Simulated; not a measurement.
# [GeH3]− (SMILES [H][Ge-]([H])[H]): the vertical detachment energy, rung by rung

The species is [GeH3]− (4 atoms), meant as a singlet with charge -1. SMILES: `[H][Ge-]([H])[H]`. Geometry: a GFN2-xTB relaxation, a rough one for these elements and not checked as a minimum.

Quantity: the vertical detachment energy (to the doublet neutral), in eV. The values are calculated.

| level | kind | program | value (eV) | less FCI/STO-3G | CPU time (all runs) |
| --- | --- | --- | --- | --- | --- |
| HF/STO-3G | Hartree–Fock | unnamed code | -2.51 | +0.23 | 0.22 s |
| SVWN5/STO-3G | LDA | unnamed code | -1.72 | +1.02 | 3.2 s |
| revPBE/STO-3G | GGA | unnamed code | -1.60 | +1.14 | 12 s |
| r2SCAN0/STO-3G | hybrid meta-GGA | unnamed code | -1.46 | +1.28 | 10 s |
| wB97X/STO-3G | range-separated hybrid | unnamed code | -1.51 | +1.23 | 31 s |
| BCCD(T)/STO-3G | coupled cluster or CI | unnamed code | -2.73 | +0.01 | 0.45 s |
| CCSDTQ/STO-3G | coupled cluster or CI | unnamed code | -2.74 | 0.00 | 73 s |
| FCI/STO-3G | exact in the basis | unnamed code | -2.74 | 0.00 | 0.89 s |

FCI/STO-3G is exact within its basis and frozen core, so for wave-function methods in that basis the difference is their error; functionals converge differently with the basis, so for them it is only a difference. All-electron rows without a relativistic Hamiltonian named are non-relativistic. Sets without diffuse functions describe the anion poorly. The values span -2.74 to -1.46 eV. All rows use very small basis sets, so even the best lies far from the true value. In the correlated wave-function rows the outer d shell of Ge is correlated, in sets not made for it. CPU times are rough (shared hosts): they show what a rung costs within a factor of a few.

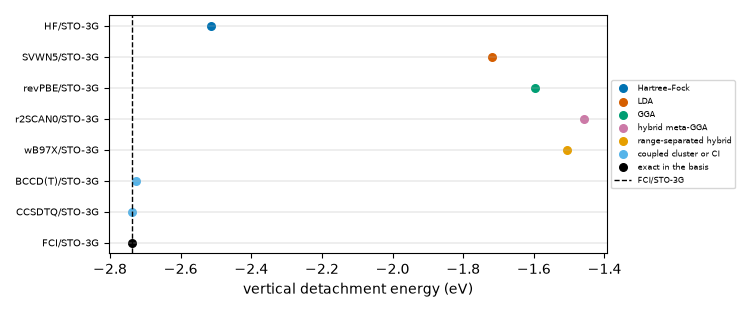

The values of the table, level by level.

Hardware for the timed runs behind this: one thread of Arm Neoverse V1. The machines were shared with other jobs. The program was a development build.
